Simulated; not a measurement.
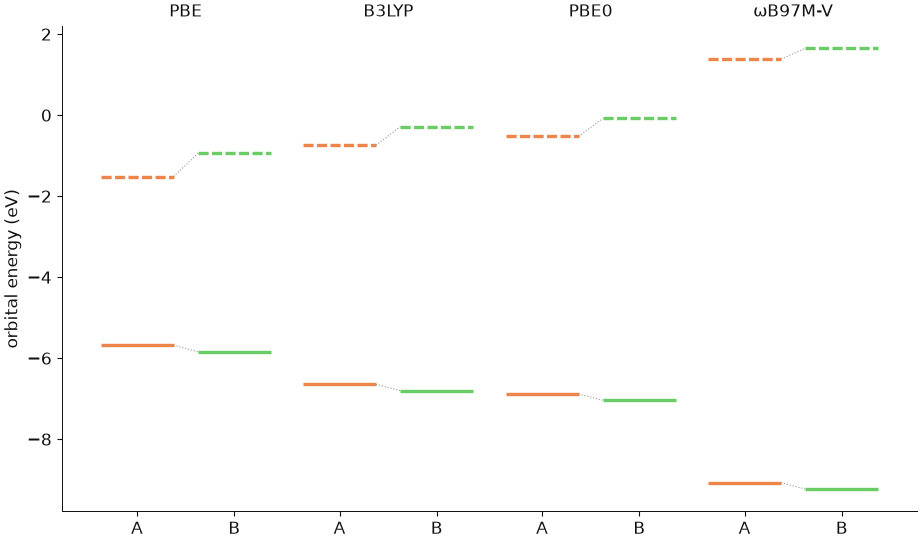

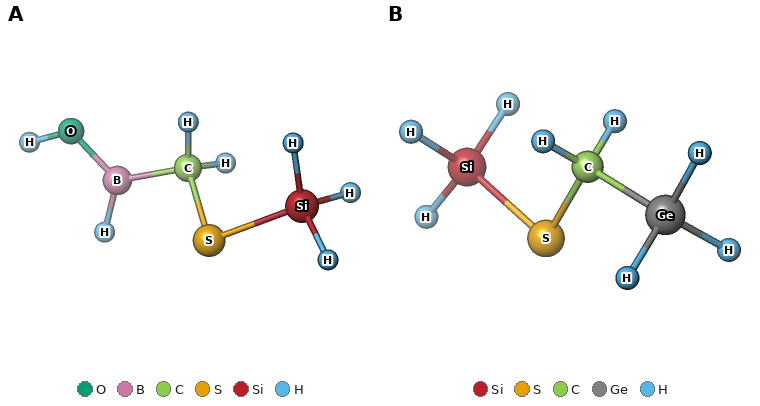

One change: A, CH₇BOSSi (SMILES OBCS[SiH3]), becomes B, CH₈GeSSi (SMILES [SiH3]S[CH2][GeH3]). BH₂O (bound through B) on C is replaced by GeH₃. HOMO (solid) and LUMO (dashed) computed in def2-TZVPP at PBE0-D4/def2-TZVP geometries, both minima by their frequencies, gas phase. Empty levels above zero depend strongly on the basis.

Q: What does the change do to HOMO and LUMO?

A: PBE: the HOMO falls by 0.16 eV, the LUMO rises by 0.57 eV, and the separation goes from 4.16 to 4.89 eV. B3LYP: the HOMO falls by 0.16 eV, the LUMO rises by 0.46 eV, and the separation goes from 5.90 to 6.52 eV. PBE0: the HOMO falls by 0.15 eV, the LUMO rises by 0.44 eV, and the separation goes from 6.36 to 6.96 eV. ωB97M-V: the HOMO falls by 0.16 eV, the LUMO rises by 0.27 eV, and the separation goes from 10.46 to 10.88 eV.

Q: Do the functionals agree on the effect?

A: They agree on the direction for both levels; the HOMO shift lies between −0.16 and −0.15 eV and the LUMO shift between 0.27 and 0.57 eV, while the separations themselves differ by up to 6.3 eV between functionals.

Note: one conformer of each flexible molecule.
